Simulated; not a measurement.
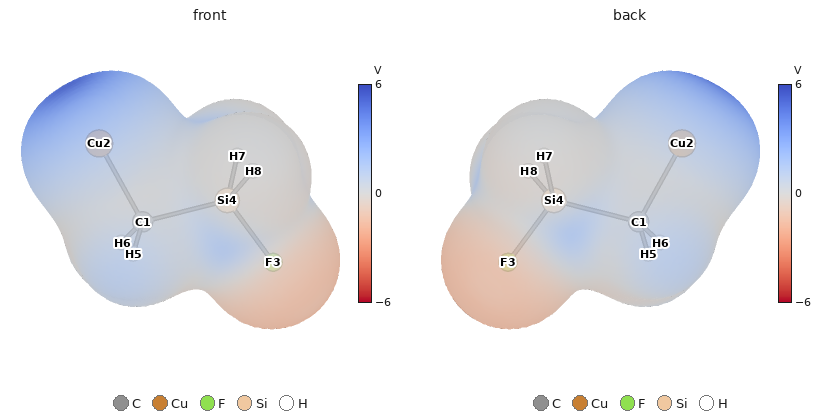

The picture shows: CH4CuFSi (SMILES F[SiH2][CH2][Cu]). The electrostatic potential painted on the density surface at 0.004 e/bohr³, seen from the front and from behind; the colour scale runs from red (negative) to blue (positive).

Geometry: PBE0-D3(BJ)/def2-SVP.

Theory: isolated molecule in a Gaussian basis; Kohn-Sham density functional theory, functional PBE0.

```xyz
8

C    -0.9329    0.8388    0.9718
Cu   -0.5281    2.2832    2.1461
F     0.5521   -1.1495   -0.5265
Si    0.6902    0.1230    0.4956
H    -1.5763    0.1365    1.5281
H    -1.4945    1.2583    0.1201
H     1.5375    1.1278   -0.2166
H     1.4270   -0.3917    1.6901
```

Q: Where is the surface potential most negative and most positive?

A: The most negative region (about −1.5 V) lies over F3, the most positive (about +4.9 V) over Cu2.

Q: What dipole moment does the calculation give?

A: Its dipole moment is 4.81 D.

The run behind this (8 atoms in its input) took 27 s on one thread of Intel Xeon at 2.5 GHz (Skylake/Cascade Lake). Command: `dft run input.yaml --threads 1 --pin off --max-ram 2610MiB --events-out events.jsonl --progress --plain --runs-dir runs`. The host was shared with other jobs. The program was a development build.
